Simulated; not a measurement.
**interstitial H in Tl: molecular dynamics**

The plan is to see whether the interstitial stays in its void or moves on. The start is relaxed first. Runs: 200 steps of 0.75 fs under a Nosé-Hoover thermostat at 1200 K; 300 steps of 0.5 fs under a Langevin thermostat at 1680 K. The host cell (hcp) has 12 atoms; the extra atom is the last.

Method: DFT PBE+D3(BJ), plane waves, PAW, scalar-relativistic, no spin polarisation.

**1. Starting point**

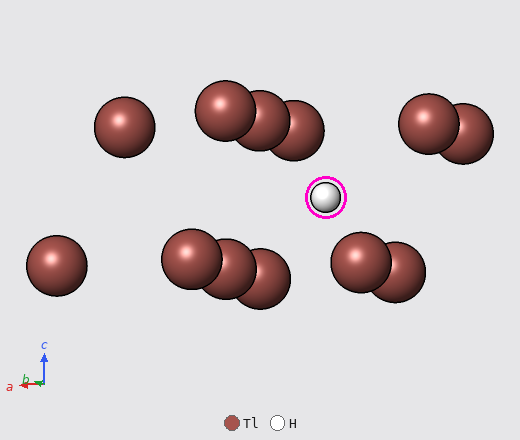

The starting structure, seen from a free direction (thallium brown, hydrogen white). Each atom of the cell is drawn once, at one copy chosen for all pictures, so bonds across the cell's faces may be missing. Ringed: H13.

Structure file:

```cif
data_structure
_symmetry_space_group_name_H-M 'P 1'
_symmetry_Int_Tables_number 1
_cell_length_a 6.9200
_cell_length_b 10.3800
_cell_length_c 5.5325
_cell_angle_alpha 90.000
_cell_angle_beta 90.000
_cell_angle_gamma 120.000
_cell_volume 344.16
loop_
_atom_site_label
_atom_site_type_symbol
_atom_site_fract_x
_atom_site_fract_y
_atom_site_fract_z
_atom_site_occupancy
Tl1 Tl 0.00000 0.00000 0.00000 1
Tl2 Tl 0.16667 0.22222 0.50000 1
Tl3 Tl 0.00000 0.33333 0.00000 1
Tl4 Tl 0.16667 0.55556 0.50000 1
Tl5 Tl 0.00000 0.66667 0.00000 1
Tl6 Tl 0.16667 0.88889 0.50000 1
Tl7 Tl 0.50000 0.00000 0.00000 1
Tl8 Tl 0.66667 0.22222 0.50000 1
Tl9 Tl 0.50000 0.33333 0.00000 1
Tl10 Tl 0.66667 0.55556 0.50000 1
Tl11 Tl 0.50000 0.66667 0.00000 1
Tl12 Tl 0.66667 0.88889 0.50000 1
H1 H 0.33906 0.44779 0.74694 1
```

**2. Preparing the start**

Input file input.yaml:

```yaml
accuracy: low
crystal:
  lattice:
    - [6.92, 0.0, 0.0]
    - [-5.19, 8.989344, 0.0]
    - [0.0, 0.0, 5.53254]
  atoms:
    - { symbol: Tl, position: [0.0, 0.0, 0.0] }
    - { symbol: Tl, position: [0.1666667, 0.2222222, 0.5] }
    - { symbol: Tl, position: [0.0, 0.3333333, 0.0] }
    - { symbol: Tl, position: [0.1666667, 0.5555556, 0.5] }
    - { symbol: Tl, position: [0.0, 0.6666667, 0.0] }
    - { symbol: Tl, position: [0.1666667, 0.8888889, 0.5] }
    - { symbol: Tl, position: [0.5, 0.0, 0.0] }
    - { symbol: Tl, position: [0.6666667, 0.2222222, 0.5] }
    - { symbol: Tl, position: [0.5, 0.3333333, 0.0] }
    - { symbol: Tl, position: [0.6666667, 0.5555556, 0.5] }
    - { symbol: Tl, position: [0.5, 0.6666667, 0.0] }
    - { symbol: Tl, position: [0.6666667, 0.8888889, 0.5] }
    - { symbol: H, position: [0.3390586, 0.4477873, 0.7469388] }
basis:
  ecutwfc: 420.0
kpoints:
  mp_grid: { grid: [2, 2, 3] }
hamiltonian:
  xc: pbe
  dispersion: d3bj
scf:
  occupations: { method: fermi_dirac, width: 0.15 }
  lower_state_search: "off"
relax:
  f_tol: 0.08
  max_steps: 25
  adjacent_minimum: "off"
```

Run with:

```
> dft run input.yaml --threads 2 --pin off --max-ram 5120MiB --backend cpu --events-out ev --progress --plain --runs-dir out
```

Output:

```text
Warning: RAYON_NUM_THREADS=2 ignored (pool sized by the plan → 2); use --threads N
band count auto-derived: 97 (N_el = 157.0; filled up to band 79; 95 by the electrons, moments and atoms)
Engine: dft, aarch64-unknown-linux-gnu
Pseudopotentials: kind: paw
Pseudopotential: Tl, paw, valence charge 13, recommended cutoff 420 eV (normal), Tl.paw
Pseudopotential: H, paw, valence charge 1, recommended cutoff 420 eV (normal), H.paw
Functional definition: PBE
  parameter kappa = 0.804
  parameter beta = 0.06672455060314922
  exchange = pbe_x(kappa = kappa, mu = beta*pi^2/3)
  correlation = pbe_c(beta = beta)
Crystal: 13 atoms, lattice volume = 344.159 Å³
Basis set: ecut = 420 eV, 6729 PW (Γ), exchange–correlation on 96×144×80 points (8 copies of the dense FFT grid, shifted against one another)
Bands: 97, of which v1, the nominal top of the filled ones, is band 79 counted from 1 (78 counted from 0)
Symmetry: 1 space group operations
Space group: P1 (ITA 1), of the structure as read, at distance tolerance 7.0e-5 Å
k-points: 8 of 12 (time reversal used)
Non-local potential: Tl, projectors of the file, l = 0: 2, l = 1: 2, l = 2: 2, l = 3: 1
Non-local potential: H, projectors of the file, l = 0: 2, l = 1: 1
PAW form: soft (Blöchl's): semilocal exchange-correlation on the pseudo side does not see the compensation charge
PAW one-centre angular grid: Tl, 590 points (default); XC on 64 Gauss nodes
PAW one-centre angular grid: H, 110 points (default); XC on 64 Gauss nodes
Initial density: superposition of atomic densities (neutral atoms: chi_scale 0, normalization atom), corrected by the library's trained network
Initial wavefunctions: pseudopotential atomic-orbital guess
Functional: x = pbe(κ = 0.804, μ = 0.2195149727645171), c = pbe(β = 0.06672455060314922)
SCF iter   1: F=—  HF=-137348.480005 eV  |F-HF|=—  |Δ(HF+E_count)|=         —  Δρ=1.40e-3  dr2=2.54e-2  ethr=1.77e-3  ⟨swp⟩=6.0  Hψ=3113  notcnv=0  defer=4
preconditioner: auto → Kerker (q_TF=auto, 2.394 Å⁻¹)  [metal: Δε(μ)=0.167 eV  Ē_g=12.760 eV  σ=0.150 eV  W_gap=0.26  n_scr=82 (ndim 8)  ℏωp=25.1 eV  f_vac=0.000  D(μ)=5.72/eV (n_scr^D=30)]
SCF iter   2: F=—  HF=-137348.472620 eV  |F-HF|=—  |Δ(HF+E_count)|=   7.38e-3  Δρ=9.61e-4  dr2=1.34e-2  ethr=1.62e-5  ⟨swp⟩=1.4  Hψ=976  notcnv=0  defer=4
SCF iter   3: F=—  HF=-137348.470378 eV  |F-HF|=—  |Δ(HF+E_count)|=   2.24e-3  Δρ=2.43e-4  dr2=6.74e-4  ethr=8.51e-6  ⟨swp⟩=2.0  Hψ=818  notcnv=0  defer=4
SCF iter   4: F=—  HF=-137348.470286 eV  |F-HF|=—  |Δ(HF+E_count)|=   9.13e-5  Δρ=1.04e-4  dr2=9.45e-5  ethr=4.29e-7  ⟨swp⟩=2.1  Hψ=851  notcnv=0  defer=4
iter 5 did not close the SCF: its close was put off for the readings that it lacked (scf_convergence_deferred on its scf_iter line)
SCF iter   5: F=-137348.470277 eV  HF=-137348.470280 eV  |F-HF|=3.62e-6  |Δ(HF+E_count)|=   5.90e-6  Δρ=2.90e-5  dr2=6.22e-6  ethr=6.02e-8  ⟨swp⟩=2.0  Hψ=841  notcnv=0  defer=4
SCF iter   6: F=-137348.470280 eV  HF=-137348.470280 eV  |F-HF|=4.71e-7  |Δ(HF+E_count)|=   3.41e-7  Δρ=1.17e-5  dr2=9.17e-7  ethr=3.96e-9  ⟨swp⟩=1.1  Hψ=2208  notcnv=0
SCF 1 converged in 6 iterations: F = -137348.470280 eV  dr2 = 9.17e-7
relax step   1: F+E_penalty+E_count = -137348.47027963 eV  Δ(F+E_penalty+E_count) = +0.000e0 eV  max|allowed force component| = 1.973e-1 eV/Å  Δτ_max = 0.0000 Å  (6 SCF iters, dr2 threshold 1.00e-4 eV, accepted)
Initial density: handed on by an earlier stage of this run
Initial wavefunctions: those handed on with the density
iter 1 solved again at ethr=3.49e-6 eV; its pass at ethr=3.10e-3 eV (dr2=5.47e-3 eV) is discarded
SCF iter   1: F=—  HF=-137348.511891 eV  |F-HF|=—  |Δ(HF+E_count)|=         —  Δρ=1.35e-3  dr2=5.17e-3  ethr=3.49e-6  ⟨swp⟩=2.8  Hψ=2864  notcnv=0  defer=5
preconditioner: auto → Kerker (q_TF=auto, 2.394 Å⁻¹)  [metal: Δε(μ)=0.126 eV  Ē_g=12.757 eV  σ=0.150 eV  W_gap=0.20  n_scr=82 (ndim 8)  ℏωp=25.1 eV  f_vac=0.000  D(μ)=5.54/eV (n_scr^D=30)]
SCF iter   2: F=—  HF=-137348.511197 eV  |F-HF|=—  |Δ(HF+E_count)|=   6.94e-4  Δρ=7.91e-4  dr2=2.03e-3  ethr=3.29e-6  ⟨swp⟩=1.0  Hψ=771  notcnv=0  defer=5
SCF iter   3: F=—  HF=-137348.510836 eV  |F-HF|=—  |Δ(HF+E_count)|=   3.60e-4  Δρ=1.08e-4  dr2=9.92e-5  ethr=1.29e-6  ⟨swp⟩=2.5  Hψ=1424  notcnv=0  defer=5
SCF iter   4: F=—  HF=-137348.510986 eV  |F-HF|=—  |Δ(HF+E_count)|=   1.50e-4  Δρ=3.22e-5  dr2=8.96e-6  ethr=6.32e-8  ⟨swp⟩=2.0  Hψ=856  notcnv=0  defer=5
SCF iter   5: F=—  HF=-137348.510985 eV  |F-HF|=—  |Δ(HF+E_count)|=   1.59e-6  Δρ=9.77e-6  dr2=5.11e-7  ethr=5.71e-9  ⟨swp⟩=3.0  Hψ=1444  notcnv=0  defer=5
SCF iter   6: F=-137348.510985 eV  HF=-137348.510985 eV  |F-HF|=2.13e-8  |Δ(HF+E_count)|=   2.24e-9  Δρ=3.17e-6  dr2=7.09e-8  ethr=6.37e-11  ⟨swp⟩=4.0  Hψ=2194  notcnv=0
SCF 2 converged in 6 iterations: F = -137348.510985 eV  dr2 = 7.09e-8
relax step   2: F+E_penalty+E_count = -137348.51098473 eV  Δ(F+E_penalty+E_count) = -4.071e-2 eV  max|allowed force component| = 9.392e-2 eV/Å  Δτ_max = 0.0769 Å  (6 SCF iters, accepted)
SCF iter   1: F=—  HF=-137348.517906 eV  |F-HF|=—  |Δ(HF+E_count)|=         —  Δρ=9.69e-4  dr2=2.90e-3  ethr=1.68e-5  ⟨swp⟩=5.4  Hψ=2176  notcnv=0  defer=5
preconditioner: auto → Kerker (q_TF=auto, 2.394 Å⁻¹)  [metal: Δε(μ)=0.143 eV  Ē_g=12.759 eV  σ=0.150 eV  W_gap=0.23  n_scr=82 (ndim 8)  ℏωp=25.1 eV  f_vac=0.000  D(μ)=5.39/eV (n_scr^D=26)]
SCF iter   2: F=—  HF=-137348.517556 eV  |F-HF|=—  |Δ(HF+E_count)|=   3.50e-4  Δρ=5.84e-4  dr2=1.27e-3  ethr=1.84e-6  ⟨swp⟩=1.0  Hψ=896  notcnv=0  defer=5
SCF iter   3: F=—  HF=-137348.517334 eV  |F-HF|=—  |Δ(HF+E_count)|=   2.22e-4  Δρ=9.16e-5  dr2=7.44e-5  ethr=8.09e-7  ⟨swp⟩=2.8  Hψ=1418  notcnv=0  defer=5
SCF iter   4: F=—  HF=-137348.517472 eV  |F-HF|=—  |Δ(HF+E_count)|=   1.39e-4  Δρ=2.10e-5  dr2=5.33e-6  ethr=4.74e-8  ⟨swp⟩=2.4  Hψ=1082  notcnv=0  defer=5
SCF iter   5: F=—  HF=-137348.517472 eV  |F-HF|=—  |Δ(HF+E_count)|=   7.69e-7  Δρ=7.88e-6  dr2=3.49e-7  ethr=3.40e-9  ⟨swp⟩=3.0  Hψ=1560  notcnv=0  defer=5
SCF iter   6: F=-137348.517472 eV  HF=-137348.517472 eV  |F-HF|=6.37e-9  |Δ(HF+E_count)|=   1.85e-8  Δρ=2.72e-6  dr2=4.54e-8  ethr=6.37e-11  ⟨swp⟩=4.0  Hψ=2133  notcnv=0
SCF 3 converged in 6 iterations: F = -137348.517472 eV  dr2 = 4.54e-8
relax step   3: F+E_penalty+E_count = -137348.51747154 eV  Δ(F+E_penalty+E_count) = -6.487e-3 eV  max|allowed force component| = 9.410e-2 eV/Å  Δτ_max = 0.0593 Å  (6 SCF iters, accepted)
SCF iter   1: F=—  HF=-137348.516651 eV  |F-HF|=—  |Δ(HF+E_count)|=         —  Δρ=1.93e-3  dr2=1.27e-2  ethr=8.51e-5  ⟨swp⟩=6.1  Hψ=2329  notcnv=0
preconditioner: auto → Kerker (q_TF=auto, 2.394 Å⁻¹)  [metal: Δε(μ)=0.024 eV  Ē_g=12.769 eV  σ=0.150 eV  W_gap=0.04  n_scr=82 (ndim 8)  ℏωp=25.1 eV  f_vac=0.000  D(μ)=5.16/eV (n_scr^D=26)]
SCF iter   2: F=—  HF=-137348.514404 eV  |F-HF|=—  |Δ(HF+E_count)|=   2.25e-3  Δρ=1.14e-3  dr2=4.57e-3  ethr=8.08e-6  ⟨swp⟩=1.0  Hψ=896  notcnv=0
SCF iter   3: F=—  HF=-137348.513409 eV  |F-HF|=—  |Δ(HF+E_count)|=   9.95e-4  Δρ=1.55e-4  dr2=1.11e-4  ethr=2.91e-6  ⟨swp⟩=2.8  Hψ=1479  notcnv=0
SCF iter   4: F=—  HF=-137348.513420 eV  |F-HF|=—  |Δ(HF+E_count)|=   1.13e-5  Δρ=3.77e-5  dr2=1.54e-5  ethr=7.08e-8  ⟨swp⟩=2.2  Hψ=1449  notcnv=0
SCF iter   5: F=—  HF=-137348.513573 eV  |F-HF|=—  |Δ(HF+E_count)|=   1.53e-4  Δρ=1.29e-5  dr2=1.38e-6  ethr=9.81e-9  ⟨swp⟩=3.0  Hψ=1514  notcnv=0
SCF iter   6: F=—  HF=-137348.513572 eV  |F-HF|=—  |Δ(HF+E_count)|=   1.93e-7  Δρ=4.24e-6  dr2=1.15e-7  ethr=8.80e-10  ⟨swp⟩=3.0  Hψ=1473  notcnv=0
SCF iter   7: F=-137348.513572 eV  HF=-137348.513572 eV  |F-HF|=2.21e-9  |Δ(HF+E_count)|=  5.82e-11  Δρ=1.32e-6  dr2=1.12e-8  ethr=6.37e-11  ⟨swp⟩=3.0  Hψ=2078  notcnv=0
SCF 4 converged in 7 iterations: F = -137348.513572 eV  dr2 = 1.12e-8
relax step   4: F+E_penalty+E_count = -137348.51357236 eV  Δ(F+E_penalty+E_count) = +3.899e-3 eV  max|allowed force component| = 9.862e-2 eV/Å  Δτ_max = 0.1031 Å  (7 SCF iters, rejected (line search))
SCF iter   1: F=—  HF=-137348.526172 eV  |F-HF|=—  |Δ(HF+E_count)|=         —  Δρ=1.28e-3  dr2=5.52e-3  ethr=3.53e-5  ⟨swp⟩=5.8  Hψ=2226  notcnv=0  defer=2
preconditioner: auto → Kerker (q_TF=auto, 2.394 Å⁻¹)  [metal: Δε(μ)=0.105 eV  Ē_g=12.761 eV  σ=0.150 eV  W_gap=0.17  n_scr=82 (ndim 8)  ℏωp=25.1 eV  f_vac=0.000  D(μ)=5.34/eV (n_scr^D=26)]
SCF iter   2: F=—  HF=-137348.525263 eV  |F-HF|=—  |Δ(HF+E_count)|=   9.08e-4  Δρ=7.52e-4  dr2=2.02e-3  ethr=3.52e-6  ⟨swp⟩=1.0  Hψ=896  notcnv=0  defer=2
SCF iter   3: F=—  HF=-137348.524848 eV  |F-HF|=—  |Δ(HF+E_count)|=   4.15e-4  Δρ=1.02e-4  dr2=5.90e-5  ethr=1.29e-6  ⟨swp⟩=2.8  Hψ=1338  notcnv=0  defer=2
SCF iter   4: F=—  HF=-137348.524988 eV  |F-HF|=—  |Δ(HF+E_count)|=   1.41e-4  Δρ=2.40e-5  dr2=7.23e-6  ethr=3.76e-8  ⟨swp⟩=2.1  Hψ=1329  notcnv=0  defer=2
SCF iter   5: F=—  HF=-137348.524987 eV  |F-HF|=—  |Δ(HF+E_count)|=   8.87e-7  Δρ=7.97e-6  dr2=6.50e-7  ethr=4.60e-9  ⟨swp⟩=3.0  Hψ=1451  notcnv=0  defer=2
SCF iter   6: F=-137348.524987 eV  HF=-137348.524987 eV  |F-HF|=3.21e-8  |Δ(HF+E_count)|=   7.98e-8  Δρ=2.65e-6  dr2=6.06e-8  ethr=6.37e-11  ⟨swp⟩=4.0  Hψ=2179  notcnv=0
SCF 5 converged in 6 iterations: F = -137348.524987 eV  dr2 = 6.06e-8
relax step   5: F+E_penalty+E_count = -137348.52498725 eV  Δ(F+E_penalty+E_count) = -7.516e-3 eV  max|allowed force component| = 2.760e-2 eV/Å  Δτ_max = 0.0404 Å  (6 SCF iters, accepted)
SCF converged after 6 iterations
Free energy (F): -137348.524987 eV
Harris-Foulkes:  -137348.524987 eV  (|F-HF|=3.21e-8)
Internal energy: -137348.115601 eV  (E = F + TS)
E sigma→0 (E₀):  -137348.320294 eV
Entropy (-TS):   -0.409386 eV (-31.491 meV/atom)
Fermi energy:    10.529560 eV
--- Per-component energies (eV) ---
  E_band       = 105.316139
  E_kinetic    = 4021.513563
  E_local      = -10472.950697  (includes V_loc(G=0)·N_el)
  E_nonlocal   = 3807.295413
  E_hartree    = 3870.764985
  E_xc         = -2782.053538
  E_vxc        = -1722.947088  (∫ρ·V_xc dr)
  E_paw        = -121967.557335  (= ΣΔE_a)
  E_vpaw       = -3269.130532  (= ΣTr[D̂ρ^β])
  E_aug_tail   = -0.000609  (compensation charges beyond the density's cutoff)
  E_ewald      = -13820.894751
  E_disp       = -4.232634  (pairwise vdW)
  E_smearing   = -0.409386  (= −TS)
  E_closure    = -0.000000  (closes the sum)
  Σ components = -137348.524987   (vs F -137348.524987, Δ=0.00e0)
--- Forces (eV/Å), atoms counted from 1 ---
  atom   1  Tl     0.00712613     0.00097100     0.01359024
  atom   2  Tl     0.00315332     0.01478471    -0.02518016
  atom   3  Tl     0.00537783     0.02759887     0.01774193
  atom   4  Tl    -0.00168879    -0.01898962    -0.01431782
  atom   5  Tl     0.00845282    -0.01578930     0.02278555
  atom   6  Tl     0.00398351     0.01040931    -0.01932876
  atom   7  Tl    -0.00367767    -0.01049335     0.01965238
  atom   8  Tl    -0.00724961     0.01505372    -0.02399653
  atom   9  Tl    -0.00033559     0.02130531     0.01336715
  atom  10  Tl     0.00323092    -0.02369538    -0.01943658
  atom  11  Tl    -0.00236212    -0.01124340     0.02477014
  atom  12  Tl    -0.00754692     0.00006426    -0.01273559
  atom  13  H     -0.00846736    -0.00997910     0.00308861
  max |Σ_I F_I| component: 3.54e-6 eV/Å
--- Relaxed structure (5 steps of the walk, 4 accepted, 0 SCFs on fresh bases) ---
  F+E_penalty+E_count = -137348.52498725 eV   max|allowed force component| = 2.760e-2 eV/Å
  atoms:
    - { symbol: Tl, position: [-0.006275918402746633, 0.006009317321708061, -0.009652414250223146] }
    - { symbol: Tl, position: [0.17066152475859603, 0.21483728805164184, 0.49155503988307153] }
    - { symbol: Tl, position: [-0.003178983889825626, 0.33862834730050184, 0.00821225843633289] }
    - { symbol: Tl, position: [0.16878724423867075, 0.5585877977977698, 0.4970508385258996] }
    - { symbol: Tl, position: [-0.011278550316565439, 0.6706894524223823, -0.017455790841504962] }
    - { symbol: Tl, position: [0.1736342661001049, 0.887504870933669, 0.493938820320819] }
    - { symbol: Tl, position: [0.4938212780373886, 0.0016980477219658884, 0.00555622721291513] }
    - { symbol: Tl, position: [0.678241170990736, 0.21861178163017134, 0.5171754826182862] }
    - { symbol: Tl, position: [0.4979154379440036, 0.33036991306405483, 0.003156893687756858] }
    - { symbol: Tl, position: [0.670558083250077, 0.5504651244707216, 0.4914386760655513] }
    - { symbol: Tl, position: [0.49555772640208906, 0.6740174288032162, 0.00912735754825411] }
    - { symbol: Tl, position: [0.673460348178333, 0.8828426901404863, 0.5096502288350087] }
    - { symbol: H, position: [0.3371551727091391, 0.44685864034171224, 0.7471851819578327] }
```

Run time: 35 s. Hardware: 2 threads of Arm Neoverse V2, shared host; peak memory 0.69 GiB.

Relaxation path:

| step | energy from step 1 (eV/cell) | largest force component (eV/Å) |
| --- | --- | --- |
| 1 | 0.0000 | 0.1973 |
| 2 | -0.0407 | 0.0939 |
| 3 | -0.0472 | 0.0941 |
| 4x | -0.0433 | 0.0986 |
| 5 | -0.0547 | 0.0276 |

Step 1 is the start. 1 step was tried and not accepted (marked x).

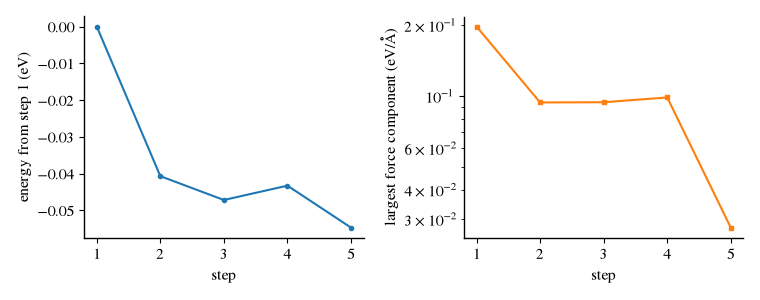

How energy and force went from step to step.

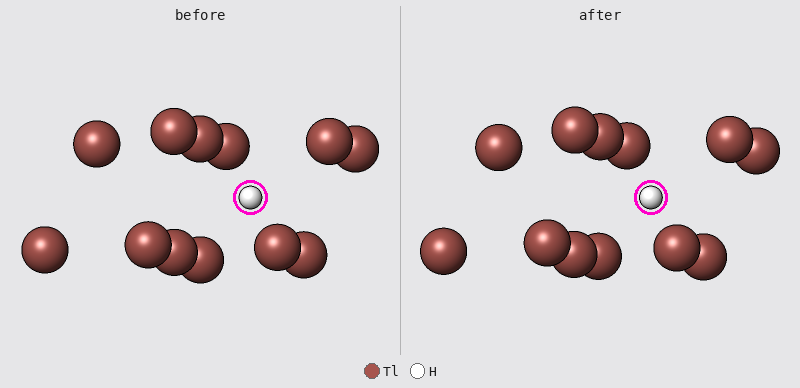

Before and after, at one scale. Each atom of the cell is drawn once, at one copy chosen for all pictures, so bonds across the cell's faces may be missing.

The largest move, 0.14 Å, is shared by several atoms, Tl5 among them.

**3. Run 1**

200 steps of 0.75 fs under a Nosé-Hoover thermostat at 1200 K, from the relaxed start.

Input file input.yaml:

```yaml
accuracy: low
crystal:
  lattice:
    - [6.92, 0.0, 0.0]
    - [-5.19, 8.989344, 0.0]
    - [0.0, 0.0, 5.53254]
  atoms:
    - { symbol: Tl, position: [-0.00627592, 0.00600932, -0.00965241] }
    - { symbol: Tl, position: [0.17066152, 0.21483729, 0.49155504] }
    - { symbol: Tl, position: [-0.00317898, 0.33862835, 0.00821226] }
    - { symbol: Tl, position: [0.16878724, 0.5585878, 0.49705084] }
    - { symbol: Tl, position: [-0.01127855, 0.67068945, -0.01745579] }
    - { symbol: Tl, position: [0.17363427, 0.88750487, 0.49393882] }
    - { symbol: Tl, position: [0.49382128, 0.00169805, 0.00555623] }
    - { symbol: Tl, position: [0.67824117, 0.21861178, 0.51717548] }
    - { symbol: Tl, position: [0.49791544, 0.33036991, 0.00315689] }
    - { symbol: Tl, position: [0.67055808, 0.55046512, 0.49143868] }
    - { symbol: Tl, position: [0.49555773, 0.67401743, 0.00912736] }
    - { symbol: Tl, position: [0.67346035, 0.88284269, 0.50965023] }
    - { symbol: H, position: [0.33715517, 0.44685864, 0.74718518] }
basis:
  ecutwfc: 420.0
kpoints:
  mp_grid: { grid: [2, 2, 3] }
hamiltonian:
  xc: pbe
  dispersion: d3bj
scf:
  occupations: { method: fermi_dirac, width: 0.15 }
  lower_state_search: "off"
  max_iter: 67
md:
  timestep: 0.75
  n_steps: 200
  ensemble: nvt_nose_hoover
  temperature: 1200.0
  initial_velocities: maxwell_boltzmann
  seed: 894978
  nose_hoover: { tau: 10.0, chain_length: 1 }
```

Run with:

```
> dft run input.yaml --threads 2 --pin off --max-ram 5120MiB --backend cpu --events-out ev --progress --plain --runs-dir out
```

Output, cut to the lines that bear on the results:

```text
Warning: md: disabling space-group detection — thermal motion breaks the input geometry's symmetry, so no spatial operation reduces the k-mesh or symmetrises the density; time reversal is kept, so that k and −k are solved as one point where they differ and the mesh holds both, and exact [...]
Warning: RAYON_NUM_THREADS=2 ignored (pool sized by the plan → 2); use --threads N
band count auto-derived: 97 (N_el = 157.0; filled up to band 79; 95 by the electrons, moments and atoms)
[...]
Pseudopotentials: kind: paw
Pseudopotential: Tl, paw, valence charge 13, recommended cutoff 420 eV (normal), Tl.paw
[...]
md step    27: t =    20.25 fs  T =  1262.6 K  F+E_penalty+E_count = -137348.38585994 eV  E_kin = 1.958401 eV  conserved = -137346.66396094 eV  (4 SCF iters, 3 dispersion substeps)
[...]
md step    36: t =    27.00 fs  T =  1211.7 K  F+E_penalty+E_count = -137348.18798820 eV  E_kin = 1.879506 eV  conserved = -137346.66361622 eV  (3 SCF iters, 3 dispersion substeps)
md step    37: t =    27.75 fs  T =  1197.8 K  F+E_penalty+E_count = -137348.15723053 eV  E_kin = 1.857911 eV  conserved = -137346.66355496 eV  (4 SCF iters, 3 dispersion substeps)
md step    38: t =    28.50 fs  T =  1184.2 K  F+E_penalty+E_count = -137348.12708597 eV  E_kin = 1.836868 eV  conserved = -137346.66348776 eV  (3 SCF iters, 3 dispersion substeps)
```

**4. More of the same log: dynamics from the start**

The log, continued, cut to the lines that bear on the results:

```text
md step    39: t =    29.25 fs  T =  1171.8 K  F+E_penalty+E_count = -137348.09856423 eV  E_kin = 1.817610 eV  conserved = -137346.66342644 eV  (3 SCF iters, 3 dispersion substeps)
[...]
md step    57: t =    42.75 fs  T =  1190.5 K  F+E_penalty+E_count = -137347.82387213 eV  E_kin = 1.846609 eV  conserved = -137346.66359409 eV  (3 SCF iters, 3 dispersion substeps)
[...]
  atom   4  Tl     1.57590701    -0.82394064     0.50225611
  atom   5  Tl    -0.68689264     0.66124041    -0.66297323
  atom   6  Tl     0.73653568     0.06995549     0.59334118
  atom   7  Tl    -0.11391085    -0.12007997     0.62336517
  atom   8  Tl    -0.10460159     0.44318115    -0.65059892
[...]
--- MD trajectory: 200 steps, t = 0.0 → 150.0 fs ---
  final state: T = 1199.7 K   F+E_penalty+E_count = -137346.00772376 eV   E_kin = 1.860940 eV
  conserved energy: peak-to-peak 1.030e-3 eV (7.926e-5 eV/atom) over 150.0 fs
```

Wall time 18 min (2 threads of Arm Neoverse V2, shared host); peak memory 0.86 GiB.

(Continued in part 2 of 3.)
